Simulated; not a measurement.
**SmO3: what a guessed cell relaxes into**

Where does this trial cell of SmO3 go when cell and atoms are let free?

Method: DFT PBE, scalar-relativistic, plane waves, PAW; 4f electrons in the core of a trivalent norm-conserving potential.

### Step 1. The structure to begin with

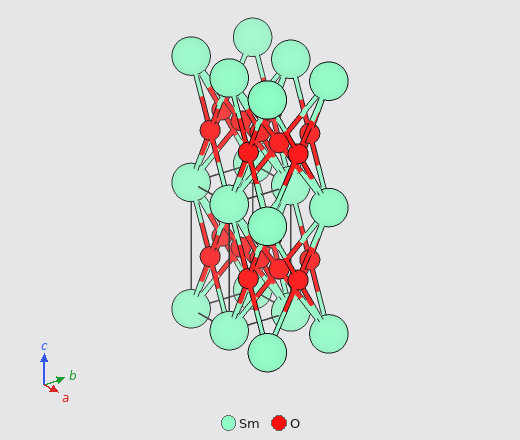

The starting structure, seen slightly off an axis (samarium green, oxygen red). 2×1×2 cells are drawn. Atoms on the faces are drawn again on the opposite ones.

Structure file:

```
CELL_PARAMETERS angstrom
3.74608 0.00000 0.00000
-1.87304 3.24420 0.00000
0.00000 0.00000 4.84552
ATOMIC_POSITIONS crystal
Sm 0.00000 0.00000 0.00000
O 0.50000 0.00000 0.50000
O 0.00000 0.50000 0.50000
O 0.50000 0.50000 0.50000
```

The cell is invented: random cell by space group and Wyckoff sites (P6/mmm, No. 191). The dimensions are guesses.

### Step 2. Probe: one point on a coarse mesh

Input file input.yaml:

```yaml
crystal:
  lattice:
    - [3.74607661, 0.0, 0.0]
    - [-1.8730383, 3.24419751, 0.0]
    - [0.0, 0.0, 4.84551694]
  atoms:
    - { symbol: Sm, position: [0.0, 0.0, 0.0] }
    - { symbol: O, position: [0.5, 0.0, 0.5] }
    - { symbol: O, position: [0.0, 0.5, 0.5] }
    - { symbol: O, position: [0.5, 0.5, 0.5] }
basis:
  ecutwfc: 690
kpoints:
  mp_grid: { grid: [6, 6, 4] }
hamiltonian:
  xc: pbe
  pseudopotentials:
    kind: paw
    paw: { Sm: "pseudopotentials/pbe/nc/lanthanide_3plus/Sm.nc.paw" }
scf:
  occupations: { method: gaussian, width: 0.1 }
  lower_state_search: "off"
output:
  forces: true
  stress: true
  eigenvalues: true
```

Run with:

```bash
dft run input.yaml --threads 1 --pin off --max-ram 2560MiB --backend cpu --events-out ev --progress --plain --runs-dir out
```

Log, shortened:

```text
[...]
SCF converged after 12 iterations
Free energy (F): -2784.040660 eV
[...]
E sigma→0 (E₀):  -2784.028214 eV
Entropy (-TS):   -0.024892 eV (-6.223 meV/atom)
Fermi energy:    8.951078 eV
[...]
--- Forces (eV/Å), atoms counted from 1 ---
  atom   1  Sm     0.00000000     0.00000000     0.00000000
  atom   2  O     -0.00000000     0.00000000     0.00000000
  atom   3  O      0.00000000     0.00000000     0.00000000
  atom   4  O      0.00000000     0.00000000     0.00000000
[...]
--- Stress (GPa, compression-positive) ---
       11.708113       0.000000       0.000000
       -0.000000      11.708113       0.000000
        0.000000       0.000000     -31.670884
  P = ⅓ Tr σ = -2.7516 GPa (-27.516 kbar)
--- Band table (eV; the first three rows and the last of 21) ---
  k-point 0: bands = ["-33.3777", "-13.0767", "-12.6166", "-12.4250", "-12.4250", "-6.8567", "-6.8567", "-0.3323", "2.9166", "3.0258", "3.0258", "6.6490", "7.3788", "7.3788", "10.3681", "10.3681", "10.8796", "11.3477", "12.0707"]
[...]
```

Wall time 1.4 s (1 thread of AMD EPYC 9R45 (Zen 5), shared host); peak memory 0.36 GiB.

Read-out: pressure -2.8 GPa, largest force 0.00 eV/Å, gap on this mesh none (metal). A cheap, loose relaxation comes first.

[end of part 1 of 3]
